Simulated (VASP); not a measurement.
## Driving VASP from ASE on TaSb2

Do ASE scripts that read TaSb2 from different structure formats give one answer, and do several routes find one equilibrium volume? All runs use PBEsol. Left out of this account: 1 further run (fields: a reference on another mesh). The start is a computed cell from the Materials Project.

Program: VASP 6.6.1. Level of theory: PBEsol; plane waves and PAW (Ta_pv, Sb). Results are calculated unless marked as measured.

### 1. Set-up

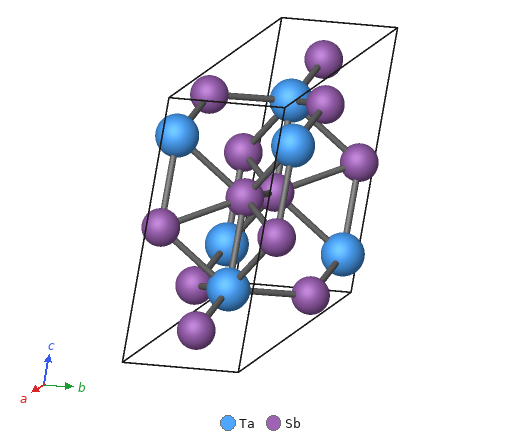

Start, viewed slightly off an axis; tantalum blue, antimony purple. This picture shows the conventional cell, with its axes. Some periodic images of atoms are drawn too.

### 2. A single point (PBEsol, through ASE)

A single point through ASE, with the structure read from a POSCAR.

run.py

```python
import numpy as np
from ase.calculators.vasp import Vasp
from ase.io import read
from ase.dft.bandgap import bandgap

atoms = read('structure.vasp')

calc = Vasp(
    xc='pbesol',
    pp='PBE',
    prec='Accurate',
    encut=400,
    ediff=1e-06,
    nelm=100,
    ismear=-1,
    sigma=0.05,
    lreal=False,
    algo='Normal',
    nbands=27,
    lasph=True,
    lorbit=11,
    lwave=False,
    lcharg=False,
    kpar=4,
    isif=2,
    pp_version='64',
    setups={'Ta': '_pv', 'Sb': ''},
    kpts=(9, 9, 9),
    gamma=True,
    txt='vasp.out',
)
atoms.calc = calc

print("energy (eV):", round(atoms.get_potential_energy(), 6))
print("Fermi level (eV):", round(calc.get_fermi_level(), 4))
print("forces (eV/A):")
print(np.round(atoms.get_forces(), 4))
print("stress (GPa, Voigt, tension positive):", np.round(atoms.get_stress() * 160.21766, 3))
gap, p1, p2 = bandgap(calc, direct=False)
print("gap on the mesh (eV):", round(gap, 4))
```

structure.vasp

```
TaSb2
1.0
    0.0000000000     -3.6977571560      0.0000000000
   -5.1376696421      1.8488785780      0.0000000000
   -0.8919762115      1.8488785780     -7.1993285779
Ta Sb
2 4
Direct
    0.1511431200      0.1132962200      0.1889900200
    0.8488568800      0.8867037800      0.8110099800
    0.8517157700      0.2387315000      0.4647000400
    0.1482842200      0.7612684800      0.5352999600
    0.5953827800      0.3010769700      0.8896885900
    0.4046172200      0.6989230300      0.1103114100
```

Potentials, in the order of the species: Ta_pv and Sb (PBE family, release 64).

Launch:

```sh
export ASE_VASP_COMMAND="mpirun -np 4 vasp_std"
python run.py
```

The program printed:

```text
energy (eV): -44.497928
Fermi level (eV): 8.221
forces (eV/A):
[[ 0.0673  0.      0.0519]
 [-0.0673 -0.     -0.0519]
 [ 0.1083 -0.     -0.0227]
 [-0.1083  0.      0.0227]
 [-0.005   0.      0.0732]
 [ 0.005  -0.     -0.0732]]
stress (GPa, Voigt, tension positive): [ 2.316  3.443  2.933 -0.    -0.15  -0.   ]
gap on the mesh (eV): 0.0
```

Wall time 87 s (4 MPI ranks of Intel Xeon Platinum 8124M at 3.00GHz (Skylake/Cascade Lake), shared host); peak memory 2.1 GiB.

The logs omit lines about the potential files and the build; timing stands in the text.

ASE turned this into the INCAR:

```
ENCUT = 400.000000
SIGMA = 0.050000
EDIFF = 1.00e-06
ALGO = Normal
GGA = PS
PREC = Accurate
ISIF = 2
ISMEAR = -1
KPAR = 4
LORBIT = 11
NBANDS = 27
NELM = 100
LASPH = .TRUE.
LCHARG = .FALSE.
LWAVE = .FALSE.
LREAL = .FALSE.
```

ASE turned this into the KPOINTS:

```
KPOINTS created by Atomic Simulation Environment
0
Gamma
9 9 9
0 0 0
```

vasp.out:

```text
[banner, memory and clock lines left out]
running    4 mpi-ranks, on    1 nodes
 distrk:  each k-point on    1 cores,    4 groups
 distr:  one band on    1 cores,    1 groups

 POSCAR found type information on POSCAR TaSb
 POSCAR found :  2 types and       6 ions
|                                                                             |
|               ----> ADVICE to this user running VASP <----                  |
|                                                                             |
|     You enforced a specific xc type in the INCAR file but a different       |
|     [... a line on the potential file left out ...]
|     I HOPE YOU KNOW WHAT YOU ARE DOING!                                     |
|                                                                             |

 LDA part: xc-table for (Slater+PW92), standard interpolation
 POSCAR, INCAR and KPOINTS ok, starting setup
 FFT: planning ... GRIDC
 FFT: planning ... GRID_SOFT
 FFT: planning ... GRID
 WAVECAR not read
 entering main loop
       N       E                     dE             d eps       ncg     rms          rms(c)
DAV:   1     0.259189938955E+03    0.25919E+03   -0.16759E+04 12462   0.112E+03
DAV:   2    -0.299822123524E+02   -0.28917E+03   -0.28401E+03 13121   0.285E+02
DAV:   3    -0.455206026559E+02   -0.15538E+02   -0.15261E+02 14031   0.613E+01
DAV:   4    -0.458565430334E+02   -0.33594E+00   -0.33416E+00 14177   0.908E+00
DAV:   5    -0.458625163119E+02   -0.59733E-02   -0.59638E-02 14565   0.134E+00    0.176E+01
DAV:   6    -0.447521216722E+02    0.11104E+01   -0.52764E+00 14075   0.108E+01    0.776E+00
DAV:   7    -0.445459669331E+02    0.20615E+00   -0.98217E-01 13981   0.394E+00    0.357E+00
DAV:   8    -0.445029460400E+02    0.43021E-01   -0.18732E-01 14113   0.237E+00    0.484E-01
DAV:   9    -0.445018247064E+02    0.11213E-02   -0.13265E-02 15159   0.530E-01    0.223E-01
DAV:  10    -0.445014667664E+02    0.35794E-03   -0.24615E-03 14113   0.270E-01    0.597E-02
DAV:  11    -0.445014711427E+02   -0.43763E-05   -0.26629E-04 14060   0.757E-02    0.204E-02
DAV:  12    -0.445014721241E+02   -0.98140E-06   -0.40803E-05 14004   0.306E-02    0.658E-03
DAV:  13    -0.445014711365E+02    0.98758E-06   -0.23833E-06  9978   0.857E-03
   1 F= -.44501471E+02 E0= -.44497928E+02  d E =-.708578E-02
```

From OUTCAR (step 2):

```text
ion  position               nearest neighbor table
   1  0.151  0.113  0.189-   3 2.86   3 2.86   4 2.91   5 2.92   5 2.92   6 2.93   6 2.93   6 2.99
                             2 3.11
   2  0.849  0.887  0.811-   4 2.86   4 2.86   3 2.91   6 2.92   6 2.92   5 2.93   5 2.93   5 2.99
                             1 3.11
   3  0.852  0.239  0.465-   4 2.79   1 2.86   1 2.86   2 2.91   4 3.06   4 3.06   5 3.64   5 3.64
                             6 3.76   6 3.76
   4  0.148  0.761  0.535-   3 2.79   2 2.86   2 2.86   1 2.91   3 3.06   3 3.06   6 3.64   6 3.64
                             5 3.76   5 3.76
   5  0.595  0.301  0.890-   1 2.92   1 2.92   2 2.93   2 2.93   2 2.99   6 3.30   6 3.31   6 3.31
                             3 3.64   3 3.64   4 3.76   4 3.76
   6  0.405  0.699  0.110-   2 2.92   2 2.92   1 2.93   1 2.93   1 2.99   5 3.30   5 3.31   5 3.31
                             4 3.64   4 3.64   3 3.76   3 3.76

  LATTYP: Found a base centered monoclinic cell.
 ALAT       =    10.2753392842
 B/A-ratio  =     0.3598671590
 C/A-ratio  =     0.8134042678
 COS(beta)  =    -0.5079792987

 Subroutine GETGRP returns: Found  4 space group operations
 (whereof  4 operations were pure point group operations)

The static configuration has the point symmetry C_2h.

 Found    205 irreducible k-points:

   k-points           NKPTS =    205   k-points in BZ     NKDIM =    205   number of bands    NBANDS=     27

   dimension x,y,z NGX =    24 NGY =   36 NGZ =   50
   dimension x,y,z NGXF=    48 NGYF=   72 NGZF=  100

   ENCUT  =  400.0 eV  29.40 Ry    5.42 a.u.   6.03  8.90 12.21*2*pi/ulx,y,z

   NELECT =      42.0000    total number of electrons

 k-points in reciprocal lattice and weights: KPOINTS created by Atomic Simulation Env
   0.00000000  0.00000000  0.00000000       0.001
   0.11111111  0.00000000  0.00000000       0.005
   0.22222222  0.00000000  0.00000000       0.005
   0.33333333  0.00000000  0.00000000       0.005
   0.44444444  0.00000000  0.00000000       0.005
   0.00000000  0.11111111  0.00000000       0.003
   0.11111111  0.11111111  0.00000000       0.005
   0.22222222  0.11111111 -0.00000000       0.005
   0.33333333  0.11111111  0.00000000       0.005
[...]
0.00000000 -0.22222222  0.44444444       0.003
   0.00000000 -0.11111111  0.44444444       0.003

 average (electrostatic) potential at core
       1 -34.6022       2 -34.6022       3 -84.1764       4 -84.1764       5 -84.0152
       6 -84.0152

 E-fermi :   8.2210

 k-point     1 :       0.0000    0.0000    0.0000
  band No.  band energies     occupation
    ...
     17       6.4285      2.00000
     18       6.6522      2.00000
     19       7.2425      2.00000
     20       7.2590      2.00000
     21       7.6948      1.99995
     22       8.8004      0.00002
     23       9.5155      0.00000
     24      10.2315      0.00000
     25      10.5173      0.00000
     26      10.9030      0.00000
    ...

 k-point     2 :       0.1111    0.0000    0.0000
  band No.  band energies     occupation
    ...
     17       6.3497      2.00000
     18       6.5941      2.00000
     19       6.8244      2.00000
     20       7.0974      2.00000
     21       7.6671      1.99997
     22       9.0215      0.00000
     23       9.6562      0.00000
     24       9.8743      0.00000
     25      10.2891      0.00000
     26      10.6691      0.00000
    ...

 k-point     3 :       0.2222    0.0000    0.0000
  band No.  band energies     occupation
    ...
     17       6.0362      2.00000
     18       6.1564      2.00000
     19       6.6762      2.00000
     20       6.9853      2.00000
     21       7.4246      2.00000
     22       8.9971      0.00000
     23       9.3304      0.00000
     24       9.9962      0.00000
     25      10.3241      0.00000
     26      10.5092      0.00000
    ...

  Total       -1.9769813     -2.9390358     -2.5039117      0.0000000      0.0000000      0.1283353
  in kB      -23.1588288    -34.4285629    -29.3314161      0.0000000      0.0000000      1.5033503
  external PRESSURE =     -28.9729359 kB  Pullay stress =       0.0000000 kB

  energy-cutoff  :      400.00
  volume of cell :      136.77
      direct lattice vectors                 reciprocal lattice vectors
     0.000000000 -3.697757156  0.000000000    -0.097320387 -0.270434200 -0.057393203
    -5.137669642  1.848878578  0.000000000    -0.194640775  0.000000000  0.024115435
    -0.891976211  1.848878578 -7.199328578     0.000000000  0.000000000 -0.138901842

 POSITION                                       TOTAL-FORCE (eV/Angst)
 -----------------------------------------------------------------------------------
     -0.75065      0.00000     -1.36060         0.067285      0.000000      0.051851
     -5.27899      0.00000     -5.83873        -0.067285     -0.000000     -0.051851
     -1.64102     -1.84888     -3.34553         0.108289     -0.000000     -0.022732
     -4.38862      1.84888     -3.85380        -0.108289      0.000000      0.022732
     -2.34042     -0.00000     -6.40516        -0.005019      0.000000      0.073203
     -3.68923      0.00000     -0.79417         0.005019     -0.000000     -0.073203
 -----------------------------------------------------------------------------------
    total drift:                               -0.000014     -0.000000      0.000000

  FREE ENERGIE OF THE ION-ELECTRON SYSTEM (eV)
  ---------------------------------------------------
  free  energy   TOTEN  =       -44.5014711365 eV

  energy  without entropy=      -44.4943853531  energy(sigma->0) =      -44.49792824

 total charge
# of ion       s       p       d       tot
------------------------------------------
    1        0.279   6.127   2.373   8.779
    2        0.279   6.127   2.373   8.779
    3        1.144   1.284   0.058   2.486
    4        1.144   1.284   0.058   2.486
    5        1.129   1.289   0.053   2.472
    6        1.129   1.289   0.053   2.472
--------------------------------------------------
tot          5.104  17.400   4.970  27.474

[... 3 further parts left out ...]
```

The PAW data sets were made with PBE, which is usual practice but a small mismatch for other functionals. At this level the cell is under a tension of 2.9 GPa, so at these settings it is away from equilibrium.

This step gave:

| Item | Value |
| --- | --- |
| SCF cycles | 13 |
| electrons | 42 |
| bands | 27 |
| irreducible k-points | 205 |
| symmetry operations | 4 |
| free energy (TOTEN) | -44.50 eV |
| energy at zero smearing | -44.50 eV |
| Fermi energy | 8.221 eV |
| pressure | -2.897 GPa |
| metallic | yes |

Force by atom:

```tsv
atom	x (eV/Å)	y (eV/Å)	z (eV/Å)	size
Ta1	0.067	0.000	0.052	0.085
Ta2	-0.067	0.000	-0.052	0.085
Sb3	0.108	0.000	-0.023	0.111
Sb4	-0.108	0.000	0.023	0.111
Sb5	-0.005	0.000	0.073	0.073
Sb6	0.005	0.000	-0.073	0.073
```

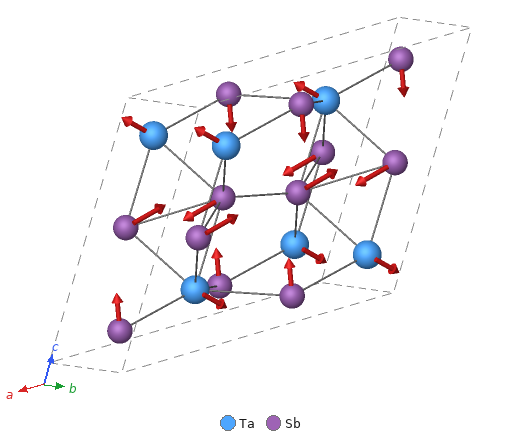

Force as arrows, the longest 0.111 eV/Å. Some periodic images of atoms are drawn too.

The pressure is -2.90 GPa and the largest force 0.111 eV/Å, so the cell is not at a minimum at these settings.

[end of part 1 of 4]

[Lines on the potential files, build, host, timing and source positions are cut from VASP's logs without a mark.]

[Logs are printed without paths, hosts, clocks, repeated set-up lines and the standing remarks that a program may print on its own settings, such as how far it seeks lower states.]

[Hosts, paths, dates, database ids (printed as entryN), source tags and the programs' standing remarks are cut or masked in the printed files.]

[A measured line is paired with the nearest computed mode of its activity, which favours agreement.]

[In band tables of VASP the shares of atoms and orbitals are scaled to a sum of 1 inside the atoms' spheres.]
